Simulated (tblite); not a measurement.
**C2H4OZn at IPEA1-xTB**

What is the solvation energy at fixed shape (ALPB, benzene) of C2H4OZn at IPEA1-xTB? The job is set up through a Python script.

The calculation is run with tblite 0.8.0.

1 further run of the same task is left out (set aside as unsound or not needed).

## (1) The molecule

The species is C2H4OZn (8 atoms), meant as a singlet with charge 0. The shape comes from GFN2-xTB, which is rough for such elements, and wasn't checked as a minimum.

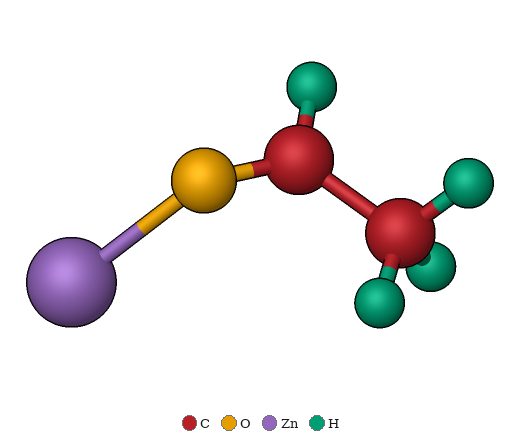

The structure, seen from a chosen angle (carbon red, oxygen amber, zinc purple, hydrogen teal).

## (2) A calculation of the kind “dissociation” at IPEA1-xTB

script.py

```python
import json
import numpy as np
from tblite.interface import Calculator

symbols = ["C", "C", "O", "Zn", "H", "H", "H", "H"]
numbers = np.array([6, 6, 8, 30, 1, 1, 1, 1])
positions = np.array([  # bohr
    [-0.183020, 1.850288, 0.129994],
    [0.093258, -0.842402, 0.942388],
    [1.381541, -2.424084, -0.191202],
    [0.543542, -4.767061, -3.291790],
    [1.002462, 2.229971, -1.506036],
    [-2.147995, 2.257240, -0.341833],
    [0.354456, 3.101759, 1.672937],
    [-1.044206, -1.405692, 2.585542],
])

def run(atoms, charge, uhf):
    tb = Calculator("IPEA1-xTB", numbers[atoms], positions[atoms], charge=charge, uhf=uhf)
    tb.set("verbosity", 0)
    tb.add("spin-polarization", 1.0)
    return tb.singlepoint()

wfn = run(list(range(len(numbers))), 0, 0)
a, b = [0, 1, 2, 4, 5, 6, 7], [3]  # atoms on either side of the bond
channels = [[0, 0, 0, 0], [1, 1, -1, 1], [-1, 1, 1, 1]]  # charge and unpaired electrons of a, then of b
print(f"whole molecule: E = {wfn.get('energy'):.8f} Eh")
print("fragment a:", " ".join(symbols[i] for i in a), "  fragment b:", " ".join(symbols[i] for i in b))
de = []
for qa, na, qb, nb in channels:
    ea, eb = run(a, qa, na).get("energy"), run(b, qb, nb).get("energy")
    de.append(float(ea + eb - wfn.get("energy")))
    print(f"a({qa:+d}, {na}) + b({qb:+d}, {nb}): E(a) = {ea:.6f}, E(b) = {eb:.6f} Eh, snapping energy {de[-1] * 27.211386:.3f} eV")
out = {k: np.asarray(wfn.get(k)).tolist() for k in ("energy", "gradient", "charges", "dipole", "orbital-energies", "orbital-occupations")}
out.update(symbols=symbols, positions=(positions * 0.529177210903).tolist(), snap=de)
json.dump(out, open("results.json", "w"))
```

The run is started by

```bash
$ python script.py
```

What it wrote:

```text
whole molecule: E = -12.50555213 Eh
fragment a: C C O H H H H   fragment b: Zn
a(+0, 0) + b(+0, 0): E(a) = -11.769269, E(b) = -0.701088 Eh, snapping energy 0.958 eV
a(+1, 1) + b(-1, 1): E(a) = -11.207874, E(b) = -0.758616 Eh, snapping energy 14.669 eV
a(-1, 1) + b(+1, 1): E(a) = -11.914338, E(b) = -0.120013 Eh, snapping energy 12.822 eV
```

Wall time 0.39 s (1 thread of Intel Xeon at 2.50GHz (Skylake/Cascade Lake), shared host); peak memory 0.069 GiB.

## (3) A calculation of the kind “dissociation” at IPEA1-xTB (ALPB benzene)

molecule.xyz

```xyz
8
start geometry
C     -0.096850     0.979130     0.068790
C      0.049350    -0.445780     0.498690
O      0.731080    -1.282770    -0.101180
Zn     0.287630    -2.522620    -1.741940
H      0.530480     1.180050    -0.796960
H     -1.136670     1.194480    -0.180890
H      0.187570     1.641380     0.885280
H     -0.552570    -0.743860     1.368210
```

job.py

```python
import json
import numpy as np
from tblite.interface import Calculator
from tblite.interface import symbols_to_numbers

symbols = list(map(str, np.loadtxt("molecule.xyz", skiprows=2, usecols=0, dtype=str, ndmin=1)))
numbers = np.array(symbols_to_numbers(symbols))
positions = np.loadtxt("molecule.xyz", skiprows=2, usecols=(1, 2, 3), ndmin=2) / 0.5291772

def run(atoms, charge, uhf):
    calc = Calculator("IPEA1-xTB", numbers[atoms], positions[atoms], charge=charge, uhf=uhf)
    calc.set("verbosity", 0)
    calc.add("spin-polarization", 1.0)
    calc.add("alpb-solvation", "benzene")
    return calc.singlepoint()

sp = run(list(range(len(numbers))), 0, 0)
a, b = [0, 1, 2, 3, 4, 5, 7], [6]  # atoms on either side of the bond
channels = [[0, 1, 0, 1], [1, 0, -1, 0]]  # charge and unpaired electrons of a, then of b
print(f"whole molecule: E = {sp.get('energy'):.8f} Eh")
print("fragment a:", " ".join(symbols[i] for i in a), "  fragment b:", " ".join(symbols[i] for i in b))
de = []
for qa, na, qb, nb in channels:
    ea, eb = run(a, qa, na).get("energy"), run(b, qb, nb).get("energy")
    de.append(float(ea + eb - sp.get("energy")))
    print(f"a({qa:+d}, {na}) + b({qb:+d}, {nb}): E(a) = {ea:.6f}, E(b) = {eb:.6f} Eh, snapping energy {de[-1] * 627.5095:.3f} kcal/mol")
out = {k: np.asarray(sp.get(k)).tolist() for k in ("energy", "gradient", "charges", "dipole", "orbital-energies", "orbital-occupations")}
out.update(symbols=symbols, positions=(positions * 0.529177210903).tolist(), snap=de)
json.dump(out, open("results.json", "w"))
```

The run is started by

```bash
$ python job.py
```

What it wrote:

```text
whole molecule: E = -12.51558852 Eh
fragment a: C C O Zn H H H   fragment b: H
a(+0, 1) + b(+0, 1): E(a) = -11.840023, E(b) = -0.419425 Eh, snapping energy 160.731 kcal/mol
a(+1, 0) + b(-1, 0): E(a) = -11.416741, E(b) = -0.742730 Eh, snapping energy 223.467 kcal/mol
```

Run time: 0.53 s. Hardware: 1 thread of Intel Xeon at 2.50GHz (Skylake/Cascade Lake), shared host; peak memory 0.069 GiB.

## (4) What came out

Level: IPEA1-xTB.

| quantity | value |
| --- | --- |
| gas phase: total energy | -12.50555 Eh |
| gas phase: dipole moment | 4.38 D |
| gas phase: HOMO energy | -9.24 eV |
| gas phase: LUMO energy | -6.84 eV |
| gas phase: HOMO–LUMO gap | 2.40 eV |
| gas phase: largest force on an atom | 2.678 eV/Å |
| ALPB, benzene: total energy | -12.51559 Eh |
| ALPB, benzene: dipole moment | 4.65 D |
| ALPB, benzene: HOMO energy | -9.42 eV |
| ALPB, benzene: LUMO energy | -6.94 eV |
| ALPB, benzene: HOMO–LUMO gap | 2.49 eV |
| ALPB, benzene: largest force on an atom | 2.460 eV/Å |
| energy change from gas to solvent at fixed shape | -0.273 eV |

In words: The solvent model (ALPB, benzene) lowers the energy by 0.27 eV (−6.3 kcal/mol) at the same shape. The largest force (ALPB, benzene) is 2.46 eV/Å: the shape isn't a stationary point for this species at this level. The largest force (gas phase) is 2.68 eV/Å: the shape isn't a stationary point for this species at this level.
